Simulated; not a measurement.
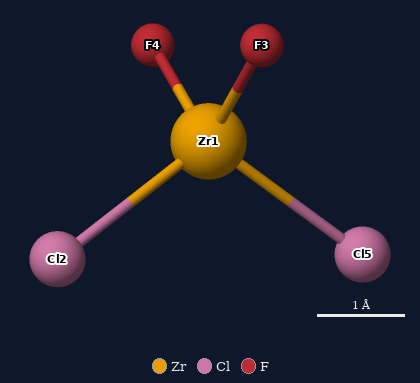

Fig. 1: The structure as given in the input (ball-and-stick view, seen at a tilt; atoms are numbered from 1 in the order of the input). Sticks mark near contacts. Bond lengths as drawn: Cl–Zr 2.34 Å and F–Zr 1.89 Å.

**Molecular dynamics, with input and output: ZrCl2F2 (part 1 of 5)**

- system: ZrCl2F2
- method: RKS r2SCAN/def2-SVP

It belongs to a series of runs on one base structure; here: dynamics from the start. Figures and captions count atoms from 1; the log counts them from 0 in places.

## Log
```
Engine: dft, aarch64-unknown-linux-gnu
Functional definition: r2SCAN
  parameter k0 = 0.174
  parameter k1 = 0.065
  parameter a1 = 4.9479
  exchange = r2scan_x(k0 = k0, k1 = k1, a1 = a1)
  correlation = r2scan_c
964 factors; their error is unknown
mean field evaluation 1: about -31749.5948 eV, gradient 4.9e1 eV
mean field evaluation 2: about -31699.2418 eV, gradient 1.8e2 eV
mean field evaluation 4: about -31753.5115 eV, gradient 5.7e0 eV
mean field evaluation 8: about -31753.5460 eV, gradient 1.1e-1 eV
mean field evaluation 16: about -31753.5460 eV, gradient 1.2e-5 eV
mean field -31753.54599481 eV, -1166.9212919828 hartree, gradient 1.2e-5 eV, S^2 0.000000; 0 other end points of the search recorded, 0 dependent functions left out
the calculation of the forces begins
reference -31753.54602500 eV, -1166.9212930923 hartree; 32, 32 occupied and 63, 63 virtual orbitals, 964 factors
md step     0: t =     0.00 fs  T =   700.0 K  F+E_penalty+E_count = -31753.54599481 eV  E_kin = 0.271446 eV  conserved = -31753.27454881 eV  (28 SCF iters)
these checks for a lower state are left out or cut short: starts, cluster_reference, orbital_swaps, neighbouring_geometries, increment
964 factors; their error is unknown
mean field -31753.53984328 eV, -1166.9210659180 hartree, gradient 2.2e-5 eV, S^2 0.000000; 0 other end points of the search recorded, 0 dependent functions left out
the calculation of the forces begins
reference -31753.53987342 eV, -1166.9210670258 hartree; 32, 32 occupied and 63, 63 virtual orbitals, 964 factors
md step     1: t =     2.00 fs  T =   684.2 K  F+E_penalty+E_count = -31753.53984328 eV  E_kin = 0.265311 eV  conserved = -31753.27453269 eV  (30 SCF iters)
[... from here on the SCF iterations and repeated set-up lines of each step are left out, up to the last step ...]
md step     2: t =     4.00 fs  T =   638.4 K  F+E_penalty+E_count = -31753.52194358 eV  E_kin = 0.247571 eV  conserved = -31753.27437232 eV  (31 SCF iters)
md step     3: t =     6.00 fs  T =   569.7 K  F+E_penalty+E_count = -31753.49502394 eV  E_kin = 0.220931 eV  conserved = -31753.27409344 eV  (29 SCF iters)
md step     4: t =     8.00 fs  T =   489.6 K  F+E_penalty+E_count = -31753.46361538 eV  E_kin = 0.189851 eV  conserved = -31753.27376400 eV  (30 SCF iters)
md step     5: t =    10.00 fs  T =   411.4 K  F+E_penalty+E_count = -31753.43299419 eV  E_kin = 0.159525 eV  conserved = -31753.27346906 eV  (30 SCF iters)
md step     6: t =    12.00 fs  T =   347.0 K  F+E_penalty+E_count = -31753.40785803 eV  E_kin = 0.134576 eV  conserved = -31753.27328223 eV  (29 SCF iters)
md step     7: t =    14.00 fs  T =   304.2 K  F+E_penalty+E_count = -31753.39119322 eV  E_kin = 0.117956 eV  conserved = -31753.27323731 eV  (30 SCF iters)
md step     8: t =    16.00 fs  T =   284.8 K  F+E_penalty+E_count = -31753.38376577 eV  E_kin = 0.110449 eV  conserved = -31753.27331653 eV  (30 SCF iters)
md step     9: t =    18.00 fs  T =   286.0 K  F+E_penalty+E_count = -31753.38437849 eV  E_kin = 0.110909 eV  conserved = -31753.27346918 eV  (30 SCF iters)
md step    10: t =    20.00 fs  T =   301.7 K  F+E_penalty+E_count = -31753.39064286 eV  E_kin = 0.117004 eV  conserved = -31753.27363900 eV  (30 SCF iters)
md step    11: t =    22.00 fs  T =   325.1 K  F+E_penalty+E_count = -31753.39985372 eV  E_kin = 0.126069 eV  conserved = -31753.27378484 eV  (31 SCF iters)
md step    12: t =    24.00 fs  T =   350.1 K  F+E_penalty+E_count = -31753.40964894 eV  E_kin = 0.135763 eV  conserved = -31753.27388589 eV  (31 SCF iters)
md step    13: t =    26.00 fs  T =   372.4 K  F+E_penalty+E_count = -31753.41835229 eV  E_kin = 0.144413 eV  conserved = -31753.27393929 eV  (30 SCF iters)
md step    14: t =    28.00 fs  T =   389.6 K  F+E_penalty+E_count = -31753.42503598 eV  E_kin = 0.151084 eV  conserved = -31753.27395149 eV  (31 SCF iters)
md step    15: t =    30.00 fs  T =   400.9 K  F+E_penalty+E_count = -31753.42941286 eV  E_kin = 0.155479 eV  conserved = -31753.27393387 eV  (31 SCF iters)
md step    16: t =    32.00 fs  T =   406.8 K  F+E_penalty+E_count = -31753.43164685 eV  E_kin = 0.157745 eV  conserved = -31753.27390144 eV  (31 SCF iters)
md step    17: t =    34.00 fs  T =   408.1 K  F+E_penalty+E_count = -31753.43211112 eV  E_kin = 0.158240 eV  conserved = -31753.27387076 eV  (31 SCF iters)
md step    18: t =    36.00 fs  T =   405.6 K  F+E_penalty+E_count = -31753.43113443 eV  E_kin = 0.157280 eV  conserved = -31753.27385465 eV  (30 SCF iters)
md step    19: t =    38.00 fs  T =   399.5 K  F+E_penalty+E_count = -31753.42879789 eV  E_kin = 0.154934 eV  conserved = -31753.27386362 eV  (30 SCF iters)
md step    20: t =    40.00 fs  T =   389.1 K  F+E_penalty+E_count = -31753.42478561 eV  E_kin = 0.150884 eV  conserved = -31753.27390173 eV  (32 SCF iters)
md step    21: t =    42.00 fs  T =   372.4 K  F+E_penalty+E_count = -31753.41835926 eV  E_kin = 0.144401 eV  conserved = -31753.27395829 eV  (32 SCF iters)
md step    22: t =    44.00 fs  T =   346.9 K  F+E_penalty+E_count = -31753.40853400 eV  E_kin = 0.134522 eV  conserved = -31753.27401233 eV  (31 SCF iters)
md step    23: t =    46.00 fs  T =   310.5 K  F+E_penalty+E_count = -31753.39442456 eV  E_kin = 0.120390 eV  conserved = -31753.27403456 eV  (32 SCF iters)
md step    24: t =    48.00 fs  T =   262.3 K  F+E_penalty+E_count = -31753.37572339 eV  E_kin = 0.101733 eV  conserved = -31753.27399056 eV  (32 SCF iters)
md step    25: t =    50.00 fs  T =   204.6 K  F+E_penalty+E_count = -31753.35321150 eV  E_kin = 0.079353 eV  conserved = -31753.27385840 eV  (32 SCF iters)
md step    26: t =    52.00 fs  T =   142.9 K  F+E_penalty+E_count = -31753.32906488 eV  E_kin = 0.055420 eV  conserved = -31753.27364493 eV  (32 SCF iters)
md step    27: t =    54.00 fs  T =    85.9 K  F+E_penalty+E_count = -31753.30671426 eV  E_kin = 0.033321 eV  conserved = -31753.27339324 eV  (32 SCF iters)
md step    28: t =    56.00 fs  T =    43.8 K  F+E_penalty+E_count = -31753.29014401 eV  E_kin = 0.016968 eV  conserved = -31753.27317582 eV  (33 SCF iters)
md step    29: t =    58.00 fs  T =    25.0 K  F+E_penalty+E_count = -31753.28276027 eV  E_kin = 0.009692 eV  conserved = -31753.27306800 eV  (33 SCF iters)
md step    30: t =    60.00 fs  T =    33.9 K  F+E_penalty+E_count = -31753.28624517 eV  E_kin = 0.013135 eV  conserved = -31753.27311037 eV  (33 SCF iters)
md step    31: t =    62.00 fs  T =    68.7 K  F+E_penalty+E_count = -31753.29993631 eV  E_kin = 0.026648 eV  conserved = -31753.27328862 eV  (33 SCF iters)
md step    32: t =    64.00 fs  T =   122.5 K  F+E_penalty+E_count = -31753.32104816 eV  E_kin = 0.047509 eV  conserved = -31753.27353933 eV  (32 SCF iters)
md step    33: t =    66.00 fs  T =   185.3 K  F+E_penalty+E_count = -31753.34563075 eV  E_kin = 0.071847 eV  conserved = -31753.27378358 eV  (32 SCF iters)
md step    34: t =    68.00 fs  T =   247.1 K  F+E_penalty+E_count = -31753.36978987 eV  E_kin = 0.095830 eV  conserved = -31753.27395995 eV  (32 SCF iters)
md step    35: t =    70.00 fs  T =   300.7 K  F+E_penalty+E_count = -31753.39065744 eV  E_kin = 0.116614 eV  conserved = -31753.27404302 eV  (32 SCF iters)
md step    36: t =    72.00 fs  T =   342.4 K  F+E_penalty+E_count = -31753.40682147 eV  E_kin = 0.132779 eV  conserved = -31753.27404208 eV  (31 SCF iters)
md step    37: t =    74.00 fs  T =   371.9 K  F+E_penalty+E_count = -31753.41822046 eV  E_kin = 0.144233 eV  conserved = -31753.27398751 eV  (30 SCF iters)
md step    38: t =    76.00 fs  T =   391.4 K  F+E_penalty+E_count = -31753.42569517 eV  E_kin = 0.151780 eV  conserved = -31753.27391478 eV  (33 SCF iters)
md step    39: t =    78.00 fs  T =   403.8 K  F+E_penalty+E_count = -31753.43044382 eV  E_kin = 0.156593 eV  conserved = -31753.27385124 eV  (30 SCF iters)
md step    40: t =    80.00 fs  T =   412.0 K  F+E_penalty+E_count = -31753.43357084 eV  E_kin = 0.159756 eV  conserved = -31753.27381442 eV  (31 SCF iters)
md step    41: t =    82.00 fs  T =   417.7 K  F+E_penalty+E_count = -31753.43579104 eV  E_kin = 0.161979 eV  conserved = -31753.27381220 eV  (31 SCF iters)
md step    42: t =    84.00 fs  T =   421.5 K  F+E_penalty+E_count = -31753.43730255 eV  E_kin = 0.163465 eV  conserved = -31753.27383801 eV  (32 SCF iters)
md step    43: t =    86.00 fs  T =   422.8 K  F+E_penalty+E_count = -31753.43784488 eV  E_kin = 0.163963 eV  conserved = -31753.27388173 eV  (31 SCF iters)
md step    44: t =    88.00 fs  T =   420.2 K  F+E_penalty+E_count = -31753.43685831 eV  E_kin = 0.162929 eV  conserved = -31753.27392958 eV  (31 SCF iters)
md step    45: t =    90.00 fs  T =   411.9 K  F+E_penalty+E_count = -31753.43370545 eV  E_kin = 0.159742 eV  conserved = -31753.27396341 eV  (31 SCF iters)
md step    46: t =    92.00 fs  T =   397.1 K  F+E_penalty+E_count = -31753.42795516 eV  E_kin = 0.153990 eV  conserved = -31753.27396519 eV  (31 SCF iters)
md step    47: t =    94.00 fs  T =   375.9 K  F+E_penalty+E_count = -31753.41967302 eV  E_kin = 0.145753 eV  conserved = -31753.27391983 eV  (31 SCF iters)
md step    48: t =    96.00 fs  T =   350.3 K  F+E_penalty+E_count = -31753.40966506 eV  E_kin = 0.135846 eV  conserved = -31753.27381860 eV  (30 SCF iters)
md step    49: t =    98.00 fs  T =   324.8 K  F+E_penalty+E_count = -31753.39961452 eV  E_kin = 0.125949 eV  conserved = -31753.27366588 eV  (31 SCF iters)
md step    50: t =   100.00 fs  T =   305.6 K  F+E_penalty+E_count = -31753.39199127 eV  E_kin = 0.118503 eV  conserved = -31753.27348846 eV  (31 SCF iters)
md step    51: t =   102.00 fs  T =   299.9 K  F+E_penalty+E_count = -31753.38961291 eV  E_kin = 0.116277 eV  conserved = -31753.27333632 eV  (30 SCF iters)
md step    52: t =   104.00 fs  T =   313.5 K  F+E_penalty+E_count = -31753.39485620 eV  E_kin = 0.121586 eV  conserved = -31753.27327050 eV  (31 SCF iters)
md step    53: t =   106.00 fs  T =   349.1 K  F+E_penalty+E_count = -31753.40871587 eV  E_kin = 0.135378 eV  conserved = -31753.27333825 eV  (31 SCF iters)
md step    54: t =   108.00 fs  T =   403.7 K  F+E_penalty+E_count = -31753.43009653 eV  E_kin = 0.156553 eV  conserved = -31753.27354336 eV  (31 SCF iters)
md step    55: t =   110.00 fs  T =   469.1 K  F+E_penalty+E_count = -31753.45574958 eV  E_kin = 0.181911 eV  conserved = -31753.27383870 eV  (31 SCF iters)
md step    56: t =   112.00 fs  T =   533.4 K  F+E_penalty+E_count = -31753.48099535 eV  E_kin = 0.206853 eV  conserved = -31753.27414261 eV  (31 SCF iters)
md step    57: t =   114.00 fs  T =   584.4 K  F+E_penalty+E_count = -31753.50097868 eV  E_kin = 0.226606 eV  conserved = -31753.27437256 eV  (29 SCF iters)
md step    58: t =   116.00 fs  T =   612.4 K  F+E_penalty+E_count = -31753.51194988 eV  E_kin = 0.237476 eV  conserved = -31753.27447407 eV  (31 SCF iters)
md step    59: t =   118.00 fs  T =   612.9 K  F+E_penalty+E_count = -31753.51212158 eV  E_kin = 0.237685 eV  conserved = -31753.27443634 eV  (31 SCF iters)
md step    60: t =   120.00 fs  T =   586.9 K  F+E_penalty+E_count = -31753.50188238 eV  E_kin = 0.227598 eV  conserved = -31753.27428429 eV  (31 SCF iters)
md step    61: t =   122.00 fs  T =   540.0 K  F+E_penalty+E_count = -31753.48344624 eV  E_kin = 0.209383 eV  conserved = -31753.27406295 eV  (31 SCF iters)
md step    62: t =   124.00 fs  T =   480.5 K  F+E_penalty+E_count = -31753.46016593 eV  E_kin = 0.186344 eV  conserved = -31753.27382243 eV  (31 SCF iters)
md step    63: t =   126.00 fs  T =   418.1 K  F+E_penalty+E_count = -31753.43574923 eV  E_kin = 0.162142 eV  conserved = -31753.27360694 eV  (31 SCF iters)
md step    64: t =   128.00 fs  T =   361.3 K  F+E_penalty+E_count = -31753.41355713 eV  E_kin = 0.140110 eV  conserved = -31753.27344724 eV  (31 SCF iters)
md step    65: t =   130.00 fs  T =   316.5 K  F+E_penalty+E_count = -31753.39609574 eV  E_kin = 0.122735 eV  conserved = -31753.27336091 eV  (30 SCF iters)
md step    66: t =   132.00 fs  T =   287.2 K  F+E_penalty+E_count = -31753.38472242 eV  E_kin = 0.111370 eV  conserved = -31753.27335262 eV  (32 SCF iters)
md step    67: t =   134.00 fs  T =   273.7 K  F+E_penalty+E_count = -31753.37955999 eV  E_kin = 0.106144 eV  conserved = -31753.27341552 eV  (33 SCF iters)
md step    68: t =   136.00 fs  T =   273.5 K  F+E_penalty+E_count = -31753.37960207 eV  E_kin = 0.106070 eV  conserved = -31753.27353257 eV  (32 SCF iters)
md step    69: t =   138.00 fs  T =   281.9 K  F+E_penalty+E_count = -31753.38298911 eV  E_kin = 0.109312 eV  conserved = -31753.27367749 eV  (32 SCF iters)
md step    70: t =   140.00 fs  T =   293.0 K  F+E_penalty+E_count = -31753.38743372 eV  E_kin = 0.113617 eV  conserved = -31753.27381650 eV  (32 SCF iters)
md step    71: t =   142.00 fs  T =   301.3 K  F+E_penalty+E_count = -31753.39075927 eV  E_kin = 0.116846 eV  conserved = -31753.27391352 eV  (31 SCF iters)
md step    72: t =   144.00 fs  T =   303.1 K  F+E_penalty+E_count = -31753.39147053 eV  E_kin = 0.117532 eV  conserved = -31753.27393836 eV  (31 SCF iters)
md step    73: t =   146.00 fs  T =   297.4 K  F+E_penalty+E_count = -31753.38922095 eV  E_kin = 0.115344 eV  conserved = -31753.27387659 eV  (31 SCF iters)
md step    74: t =   148.00 fs  T =   286.9 K  F+E_penalty+E_count = -31753.38500947 eV  E_kin = 0.111267 eV  conserved = -31753.27374288 eV  (32 SCF iters)
md step    75: t =   150.00 fs  T =   276.9 K  F+E_penalty+E_count = -31753.38094692 eV  E_kin = 0.107367 eV  conserved = -31753.27358021 eV  (32 SCF iters)
md step    76: t =   152.00 fs  T =   273.7 K  F+E_penalty+E_count = -31753.37957301 eV  E_kin = 0.106121 eV  conserved = -31753.27345176 eV  (29 SCF iters)
md step    77: t =   154.00 fs  T =   282.3 K  F+E_penalty+E_count = -31753.38288479 eV  E_kin = 0.109469 eV  conserved = -31753.27341604 eV  (32 SCF iters)
md step    78: t =   156.00 fs  T =   304.2 K  F+E_penalty+E_count = -31753.39144470 eV  E_kin = 0.117943 eV  conserved = -31753.27350135 eV  (32 SCF iters)
md step    79: t =   158.00 fs  T =   335.9 K  F+E_penalty+E_count = -31753.40395726 eV  E_kin = 0.130266 eV  conserved = -31753.27369079 eV  (31 SCF iters)
md step    80: t =   160.00 fs  T =   370.3 K  F+E_penalty+E_count = -31753.41753887 eV  E_kin = 0.143614 eV  conserved = -31753.27392502 eV  (32 SCF iters)
md step    81: t =   162.00 fs  T =   398.3 K  F+E_penalty+E_count = -31753.42859870 eV  E_kin = 0.154463 eV  conserved = -31753.27413587 eV  (31 SCF iters)
md step    82: t =   164.00 fs  T =   411.7 K  F+E_penalty+E_count = -31753.43390343 eV  E_kin = 0.159636 eV  conserved = -31753.27426769 eV  (31 SCF iters)
md step    83: t =   166.00 fs  T =   405.3 K  F+E_penalty+E_count = -31753.43146738 eV  E_kin = 0.157183 eV  conserved = -31753.27428388 eV  (31 SCF iters)
md step    84: t =   168.00 fs  T =   378.8 K  F+E_penalty+E_count = -31753.42109069 eV  E_kin = 0.146905 eV  conserved = -31753.27418592 eV  (30 SCF iters)
md step    85: t =   170.00 fs  T =   336.2 K  F+E_penalty+E_count = -31753.40436932 eV  E_kin = 0.130369 eV  conserved = -31753.27399992 eV  (31 SCF iters)
md step    86: t =   172.00 fs  T =   285.0 K  F+E_penalty+E_count = -31753.38430013 eV  E_kin = 0.110537 eV  conserved = -31753.27376350 eV  (31 SCF iters)
md step    87: t =   174.00 fs  T =   235.0 K  F+E_penalty+E_count = -31753.36467115 eV  E_kin = 0.091148 eV  conserved = -31753.27352355 eV  (32 SCF iters)
md step    88: t =   176.00 fs  T =   195.9 K  F+E_penalty+E_count = -31753.34930903 eV  E_kin = 0.075980 eV  conserved = -31753.27332920 eV  (32 SCF iters)
md step    89: t =   178.00 fs  T =   175.6 K  F+E_penalty+E_count = -31753.34130563 eV  E_kin = 0.068084 eV  conserved = -31753.27322128 eV  (32 SCF iters)
md step    90: t =   180.00 fs  T =   178.3 K  F+E_penalty+E_count = -31753.34238242 eV  E_kin = 0.069158 eV  conserved = -31753.27322415 eV  (31 SCF iters)
md step    91: t =   182.00 fs  T =   204.2 K  F+E_penalty+E_count = -31753.35250987 eV  E_kin = 0.079169 eV  conserved = -31753.27334058 eV  (31 SCF iters)
md step    92: t =   184.00 fs  T =   248.4 K  F+E_penalty+E_count = -31753.36986634 eV  E_kin = 0.096317 eV  conserved = -31753.27354974 eV  (32 SCF iters)
md step    93: t =   186.00 fs  T =   302.7 K  F+E_penalty+E_count = -31753.39117743 eV  E_kin = 0.117368 eV  conserved = -31753.27380902 eV  (32 SCF iters)
md step    94: t =   188.00 fs  T =   356.7 K  F+E_penalty+E_count = -31753.41239846 eV  E_kin = 0.138340 eV  conserved = -31753.27405871 eV  (31 SCF iters)
md step    95: t =   190.00 fs  T =   400.7 K  F+E_penalty+E_count = -31753.42963332 eV  E_kin = 0.155395 eV  conserved = -31753.27423792 eV  (30 SCF iters)
md step    96: t =   192.00 fs  T =   427.5 K  F+E_penalty+E_count = -31753.44008458 eV  E_kin = 0.165785 eV  conserved = -31753.27429922 eV  (31 SCF iters)
md step    97: t =   194.00 fs  T =   434.7 K  F+E_penalty+E_count = -31753.44278045 eV  E_kin = 0.168554 eV  conserved = -31753.27422673 eV  (32 SCF iters)
md step    98: t =   196.00 fs  T =   424.9 K  F+E_penalty+E_count = -31753.43881625 eV  E_kin = 0.164773 eV  conserved = -31753.27404283 eV  (30 SCF iters)
md step    99: t =   198.00 fs  T =   405.4 K  F+E_penalty+E_count = -31753.43099431 eV  E_kin = 0.157188 eV  conserved = -31753.27380632 eV  (31 SCF iters)
md step   100: t =   200.00 fs  T =   385.0 K  F+E_penalty+E_count = -31753.42290487 eV  E_kin = 0.149307 eV  conserved = -31753.27359820 eV  (31 SCF iters)
md step   101: t =   202.00 fs  T =   371.9 K  F+E_penalty+E_count = -31753.41769244 eV  E_kin = 0.144204 eV  conserved = -31753.27348870 eV  (31 SCF iters)
md step   102: t =   204.00 fs  T =   370.0 K  F+E_penalty+E_count = -31753.41699953 eV  E_kin = 0.143495 eV  conserved = -31753.27350421 eV  (30 SCF iters)
md step   103: t =   206.00 fs  T =   378.9 K  F+E_penalty+E_count = -31753.42054697 eV  E_kin = 0.146924 eV  conserved = -31753.27362325 eV  (31 SCF iters)
md step   104: t =   208.00 fs  T =   393.7 K  F+E_penalty+E_count = -31753.42644975 eV  E_kin = 0.152659 eV  conserved = -31753.27379030 eV  (32 SCF iters)
md step   105: t =   210.00 fs  T =   407.8 K  F+E_penalty+E_count = -31753.43206128 eV  E_kin = 0.158120 eV  conserved = -31753.27394125 eV  (32 SCF iters)
md step   106: t =   212.00 fs  T =   415.0 K  F+E_penalty+E_count = -31753.43495811 eV  E_kin = 0.160930 eV  conserved = -31753.27402840 eV  (32 SCF iters)
md step   107: t =   214.00 fs  T =   411.7 K  F+E_penalty+E_count = -31753.43368745 eV  E_kin = 0.159655 eV  conserved = -31753.27403278 eV  (32 SCF iters)
md step   108: t =   216.00 fs  T =   397.4 K  F+E_penalty+E_count = -31753.42808400 eV  E_kin = 0.154123 eV  conserved = -31753.27396145 eV  (32 SCF iters)
md step   109: t =   218.00 fs  T =   374.8 K  F+E_penalty+E_count = -31753.41917744 eV  E_kin = 0.145339 eV  conserved = -31753.27383888 eV  (33 SCF iters)
```

Time and hardware: the r2SCAN/def2-SVP dynamics run behind this (5 atoms in its input) took 13 min of wall time on 2 threads of Arm Neoverse V2, with a peak memory of 0.19 GiB. Launch command: `dft run input.yaml --threads 2 --pin off --max-ram 3072MiB --backend cpu --events-out ev --progress --plain --runs-dir out`. The host was shared with other jobs. The program was a development build.
